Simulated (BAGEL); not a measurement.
**CH3GeO2 (SMILES O=C[O][GeH2]) at ROHF/6-31G(d) (density fitting with qzvpp-jkfit, spherical functions)**

What is the vertical doublet–quartet gap of CH3GeO2 at ROHF/6-31G* (density fitting with qzvpp-jkfit, spherical functions)? 

The results are computed with BAGEL 1.2.2.

5 further runs of the same task are left out: 2 that didn't finish, 3 set aside as unsound or not needed. Runs told in other sessions of the task aren't counted.

## (1) The molecule

CH3GeO2 has 7 atoms, charge 0, and is taken as a doublet. As SMILES, `O=C[O][GeH2]`. Geometry: a GFN2-xTB relaxation, a rough one for these elements and not checked as a minimum.

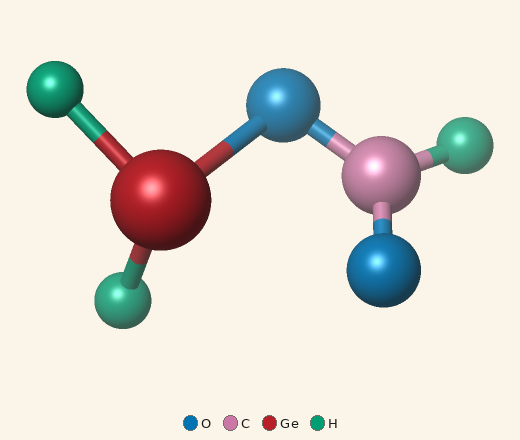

Viewed from a chosen angle; oxygen blue, carbon pink, germanium red, hydrogen teal.

## (2) A single-point energy at ROHF/6-31G(d) (density fitting with qzvpp-jkfit, spherical functions)

File job.json:

```json
{ "bagel": [

{
  "title": "molecule",
  "basis": "6-31gs.json",
  "df_basis": "qzvpp-jkfit",
  "angstrom": "true",
  "geometry": [
    { "atom": "O", "xyz": [    0.043680,   -1.406260,    0.788880 ] },
    { "atom": "C", "xyz": [    0.947420,   -0.632270,    0.532390 ] },
    { "atom": "O", "xyz": [    0.740360,    0.541160,    0.084610 ] },
    { "atom": "Ge", "xyz": [   -1.221600,    0.533590,   -0.099360 ] },
    { "atom": "H", "xyz": [    2.003380,   -0.911830,    0.681540 ] },
    { "atom": "H", "xyz": [   -1.254250,    2.100950,   -0.494270 ] },
    { "atom": "H", "xyz": [   -1.258990,   -0.225330,   -1.493790 ] }
  ]
},
{ "title": "rohf", "nopen": 1 },
{ "title": "print", "file": "orbitals.molden", "orbitals": "true" }

]}
```

The basis set 6-31G* is read from a file made from the Basis Set Exchange's data (not shown).

Command:

```
$ BAGEL_NUM_THREADS=1 BAGEL job.json > job.out
```

Output:

```text
* using 1 threads per process

  ===============================================================
  ===============================================================

  *** Geometry ***

  { "atom" : "O", "xyz" : [      0.082543,     -2.657446,      1.490767 ] },
  { "atom" : "C", "xyz" : [      1.790364,     -1.194817,      1.006071 ] },
  { "atom" : "O", "xyz" : [      1.399078,      1.022644,      0.159890 ] },
  { "atom" : "Ge", "xyz" : [     -2.308489,      1.008339,     -0.187763 ] },
  { "atom" : "H", "xyz" : [      3.785840,     -1.723109,      1.287924 ] },
  { "atom" : "H", "xyz" : [     -2.370189,      3.970220,     -0.934035 ] },
  { "atom" : "H", "xyz" : [     -2.379146,     -0.425812,     -2.822854 ] },

  Number of auxiliary basis functions:      549

  Since a DF basis is specified, we compute 2- and 3-index integrals:
    o Being stored without compression. Storage requirement is 0.028 GB

  Number of basis functions:       80
  Number of electrons      :       57

    * METHOD: MOLECULE                             0.56

  *** Open-shell HF ***

  === Nuclear Repulsion ===
   260.6734581710

      * DIIS with orbital gradients will be used.

  === ROHF iteration (6-31gs.json) ===
      0      -2264.14714786          0.04263326           0.28
      1      -2264.29107702          0.03029236           0.27
      2      -2264.34400648          0.02019254           0.27
      3      -2264.38563306          0.00118972           0.27
      4      -2264.38619551          0.00065266           0.27
      5      -2264.38637433          0.00025325           0.27
      6      -2264.38641818          0.00008991           0.27
      7      -2264.38644005          0.00004021           0.27
      8      -2264.38644514          0.00001211           0.27
      9      -2264.38644784          0.00000514           0.27
     10      -2264.38644786          0.00000206           0.27
     11      -2264.38644792          0.00000095           0.27
     12      -2264.38644785          0.00000036           0.27
     13      -2264.38644787          0.00000013           0.27
     14      -2264.38644786          0.00000006           0.27
     15      -2264.38644786          0.00000002           0.27
     16      -2264.38644786          0.00000001           0.27
    * SCF iteration converged.

    * S^2 (ROHF) is 0.7500

    * Permanent dipole moment:
           (    0.229385,    -0.319761,     0.032693) a.u.

    * METHOD: ROHF                                 5.04

    * METHOD: PRINT                                0.02

  ===============================================================
```

Wall time 6 s (1 thread of Arm Neoverse N1, shared host); peak memory 0.14 GiB.

## (3) The quartet at the same level

File hf.json:

```json
{ "bagel" : [

{
  "title" : "molecule",
  "basis" : "6-31gs.json",
  "df_basis" : "qzvpp-jkfit",
  "angstrom" : true,
  "geometry" : [
    { "atom" : "O", "xyz" : [       0.043680,      -1.406260,       0.788880 ] },
    { "atom" : "C", "xyz" : [       0.947420,      -0.632270,       0.532390 ] },
    { "atom" : "O", "xyz" : [       0.740360,       0.541160,       0.084610 ] },
    { "atom" : "Ge", "xyz" : [      -1.221600,       0.533590,      -0.099360 ] },
    { "atom" : "H", "xyz" : [       2.003380,      -0.911830,       0.681540 ] },
    { "atom" : "H", "xyz" : [      -1.254250,       2.100950,      -0.494270 ] },
    { "atom" : "H", "xyz" : [      -1.258990,      -0.225330,      -1.493790 ] }
  ]
},

{ "title" : "rohf", "charge" : 0, "nopen" : 3 },

{ "title" : "print", "file" : "orbitals.molden", "orbitals" : true }

]}
```

The basis set 6-31G* is read from a file made from the Basis Set Exchange's data (not shown).

Command:

```
$ BAGEL_NUM_THREADS=1 BAGEL hf.json > hf.out
```

Output:

```text
* using 1 threads per process

  ===============================================================
  ===============================================================

  *** Geometry ***

  { "atom" : "O", "xyz" : [      0.082543,     -2.657446,      1.490767 ] },
  { "atom" : "C", "xyz" : [      1.790364,     -1.194817,      1.006071 ] },
  { "atom" : "O", "xyz" : [      1.399078,      1.022644,      0.159890 ] },
  { "atom" : "Ge", "xyz" : [     -2.308489,      1.008339,     -0.187763 ] },
  { "atom" : "H", "xyz" : [      3.785840,     -1.723109,      1.287924 ] },
  { "atom" : "H", "xyz" : [     -2.370189,      3.970220,     -0.934035 ] },
  { "atom" : "H", "xyz" : [     -2.379146,     -0.425812,     -2.822854 ] },

  Number of auxiliary basis functions:      549

  Since a DF basis is specified, we compute 2- and 3-index integrals:
    o Being stored without compression. Storage requirement is 0.028 GB

  Number of basis functions:       80
  Number of electrons      :       57

    * METHOD: MOLECULE                             0.56

  *** Open-shell HF ***

  === Nuclear Repulsion ===
   260.6734581710

      * DIIS with orbital gradients will be used.

  === ROHF iteration (6-31gs.json) ===
      0      -2263.65470456          0.04520889           0.28
      1      -2262.97358799          0.07850723           0.28
      2      -2262.96500161          0.07773341           0.27
      3      -2264.08217824          0.00913482           0.28
      4      -2264.12627757          0.00626936           0.27
      5      -2264.15328118          0.00486143           0.27
      6      -2264.17283435          0.00225939           0.28
      7      -2264.17890049          0.00149054           0.28
      8      -2264.18085487          0.00118445           0.27
      9      -2264.18235937          0.00068103           0.27
     10      -2264.18317824          0.00048791           0.27
     11      -2264.18359963          0.00043295           0.27
     12      -2264.18393464          0.00042744           0.27
     13      -2264.18426874          0.00041833           0.27
     14      -2264.18492971          0.00040757           0.28
     15      -2264.18592751          0.00039066           0.27
     16      -2264.18634631          0.00036521           0.27
     17      -2264.18798278          0.00069192           0.27
     18      -2264.18870289          0.00046378           0.27
     19      -2264.18888123          0.00073372           0.27
     20      -2264.18882587          0.00030350           0.27
     21      -2264.18895913          0.00023247           0.28
     22      -2264.18906246          0.00019643           0.27
     23      -2264.18929918          0.00015349           0.28
     24      -2264.18944253          0.00012306           0.28
     25      -2264.18958605          0.00009518           0.27
     26      -2264.18967378          0.00007401           0.27
     27      -2264.18972064          0.00003726           0.27
     28      -2264.18972628          0.00002209           0.27
     29      -2264.18972941          0.00001185           0.27
     30      -2264.18973129          0.00000595           0.28
     31      -2264.18972948          0.00000254           0.28
     32      -2264.18972995          0.00000141           0.28
     33      -2264.18972995          0.00000078           0.28
     34      -2264.18973002          0.00000042           0.28
     35      -2264.18973007          0.00000025           0.28
     36      -2264.18973009          0.00000020           0.28
     37      -2264.18973010          0.00000017           0.28
     38      -2264.18973010          0.00000015           0.28
     39      -2264.18973009          0.00000014           0.28
     40      -2264.18973009          0.00000012           0.28
     41      -2264.18973009          0.00000011           0.27
     42      -2264.18973009          0.00000009           0.28
     43      -2264.18973009          0.00000006           0.27
     44      -2264.18973010          0.00000004           0.28
     45      -2264.18973009          0.00000003           0.28
     46      -2264.18973009          0.00000002           0.28
     47      -2264.18973009          0.00000001           0.28
     48      -2264.18973009          0.00000001           0.28
    * SCF iteration converged.

    * S^2 (ROHF) is 3.7500

    * Permanent dipole moment:
           (    0.803770,     0.147028,    -0.106686) a.u.

    * METHOD: ROHF                                13.89

    * METHOD: PRINT                                0.02

  ===============================================================
```

Run time: 15 s. Hardware: 1 thread of Arm Neoverse N1, shared host; peak memory 0.14 GiB.

## (4) Outcome

At ROHF/6-31G* (density fitting with qzvpp-jkfit, spherical functions):

```
                                        quantity           value
                           doublet: total energy  -2264.38645 Eh
                          doublet: dipole moment          1.00 D
                                   doublet: ⟨S²⟩           0.750
                           quartet: total energy  -2264.18973 Eh
                          quartet: dipole moment          2.09 D
                                   quartet: ⟨S²⟩           3.750
vertical energy of the quartet above the doublet        5.353 eV
```

What this shows: At this shape the quartet lies 5.35 eV (516 kJ/mol) above the doublet.
